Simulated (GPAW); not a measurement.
# Calculation of the molecule and its ions, with input and output: ZnBr

The run: calculation of the molecule and its ions of ZnBr, multiplicity 2, SMILES [Zn][Br]. Method and program: revPBE/real-space grid, UKS, scalar-relativistic datasets (GPAW 26.7.0).

The geometry comes from this level: GFN2-xTB.

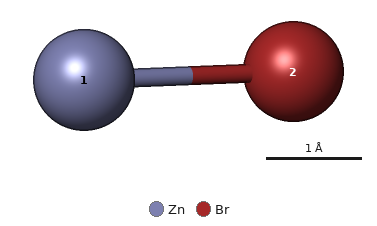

Fig. 1: The structure as given in the input (ball-and-stick view, seen at a tilt; atoms are numbered from 1 in the order of the input). Sticks mark near contacts. Bond lengths as drawn: Br–Zn 2.44 Å.

Input file (BrZn_ipea.py):
```python
from ase.io import read
from gpaw import GPAW

# Structure
molecule = read('BrZn.xyz')
molecule.center(vacuum=4.5)

energies = {}
for name, charge, unpaired in [('neutral', 0, 1), ('oxidised', 1, 0)]:
    molecule.set_initial_magnetic_moments([unpaired / len(molecule)] * len(molecule))
    calc = GPAW(mode='fd',
                h=0.18,
                xc='revPBE',
                charge=charge,
                occupations={'name': 'fermi-dirac', 'width': 0.01, 'fixmagmom': unpaired > 0},
                maxiter=100,
                symmetry='off',
                txt=f'{name}.txt')
    molecule.calc = calc
    energies[name] = molecule.get_potential_energy()
    print(f'{name:10} {energies[name]:12.5f} eV')

ip = energies['oxidised'] - energies['neutral']
print(f'Vertical IP             {ip:.3f} eV')
```

File BrZn.xyz:
```
2

Zn     1.039710    -0.370410     0.523100
Br    -1.039710     0.370410    -0.523100
```

Run as:
```bash
OMP_NUM_THREADS=1 python BrZn_ipea.py
```

What the program printed:
```
neutral        -1.97456 eV
oxidised        6.89362 eV
Vertical IP             8.868 eV
```

Summary:

| quantity | value |
| --- | --- |
| outcome | converged |
| ionisation energy | 8.87 eV |
| hardware | 1 thread of Arm Neoverse V1, 24 GiB of memory available, shared host |
| wall time | 45 s |
| peak memory | 0.81 GiB |
